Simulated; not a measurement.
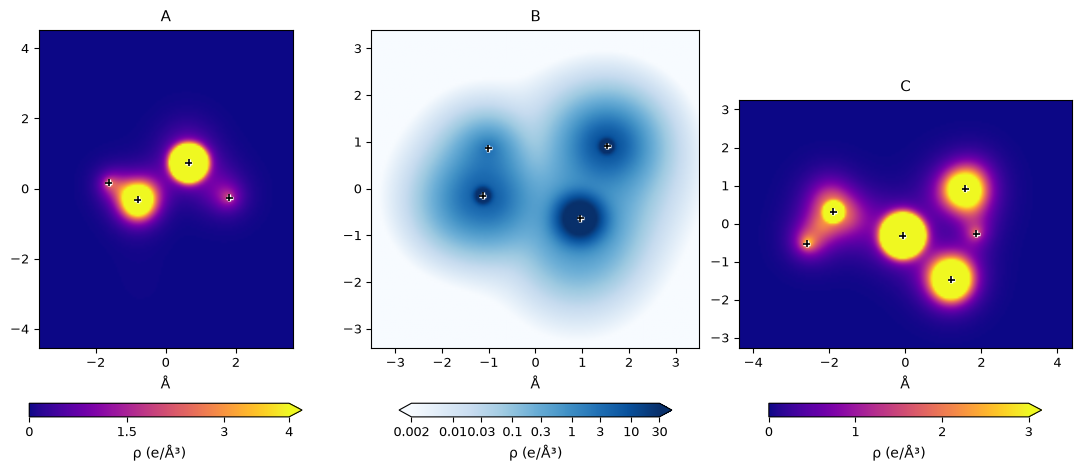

The electron density of 3 systems, each on a plane through atoms (crosses mark nuclei in the plane).

The calculation used RKS PBE0-D4/def2-TZVPP.

System 1: GeH₄O···HCl, the plane of atoms Ge1, O2 and H8. The reactant side of a reaction path; geometry: PBE0-D4/def2-TZVP.

```yaml
atoms:
  - { symbol: Ge, position_ang: [-0.6802, -0.7216, 0.5833] }
  - { symbol: O, position_ang: [0.2046, 0.8147, 0.2614] }
  - { symbol: H, position_ang: [-1.8865, -0.8050, -0.3647] }
  - { symbol: H, position_ang: [0.3648, -1.7991, 0.3013] }
  - { symbol: H, position_ang: [-1.1362, -0.7099, 2.0503] }
  - { symbol: H, position_ang: [1.3356, 0.8465, -1.0624] }
  - { symbol: Cl, position_ang: [2.1421, 0.7743, -2.0935] }
  - { symbol: H, position_ang: [-0.3440, 1.6000, 0.3242] }
```

System 2: GeH₅NO, the plane of atoms Ge1, N2 and H4. The product side of a reaction path; geometry: PBE0-D4/def2-TZVP.

```json
{"atom": "Ge", "x (Å)": "-1.1154", "y (Å)": "0.1263", "z (Å)": "0.0394"}
{"atom": "N", "x (Å)": "1.0118", "y (Å)": "-0.0991", "z (Å)": "-0.0130"}
{"atom": "O", "x (Å)": "-1.4536", "y (Å)": "-0.7630", "z (Å)": "-1.3149"}
{"atom": "H", "x (Å)": "1.0455", "y (Å)": "-0.6733", "z (Å)": "-0.8541"}
{"atom": "H", "x (Å)": "-1.1355", "y (Å)": "1.6792", "z (Å)": "0.0672"}
{"atom": "H", "x (Å)": "-1.3216", "y (Å)": "-0.4070", "z (Å)": "1.4836"}
{"atom": "H", "x (Å)": "1.4236", "y (Å)": "-0.6128", "z (Å)": "0.7585"}
{"atom": "H", "x (Å)": "1.5452", "y (Å)": "0.7498", "z (Å)": "-0.1669"}
```

System 3: CH₆GaNO, the plane of atoms H4, Ga1 and C5. A transition-state structure; geometry: PBE0-D4/def2-TZVP.

```xyz
10

Ga   -0.2708   -0.5151   -0.2962
N    -0.2740    1.4641   -0.8498
O    -1.1820   -0.5912   -1.7542
H    -0.8737    0.7512   -1.6265
C     0.5929   -1.2016    1.2948
H    -0.8338    2.1546   -0.3648
H     0.5523    1.9192   -1.2177
H     0.4461   -2.2779    1.3812
H     0.1802   -0.7131    2.1791
H     1.6628   -0.9901    1.2542
```

**Which map belongs to which system?**

Panel A is system 1, GeH₄O···HCl: the plane holds Ge, O and H. Ge–O (1.80 Å): the density is about 0.94 e/Å³ at the midpoint. Panel B is system 2, GeH₅NO: the plane holds Ge, N, O and H. Ge–O (1.66 Å): the density is about 1.3 e/Å³ at the midpoint. Panel C is system 3, CH₆GaNO: the plane holds Ga, N, O, H and C. Ga–O (1.72 Å): ρ at the midpoint is about 1.1 e/Å³.

Timing: 3 timed runs behind this (PBE0-D4/def2-TZVPP; inputs of 8 to 10 atoms) took 1.6 to 2.7 s of wall time each, on 4 threads of Arm Neoverse V1. Launch command: `dft run in.yaml --threads 4 --pin off --events-out ev --progress --plain --max-ram 9574MiB`. The hosts were shared with other jobs. The program was a development build.
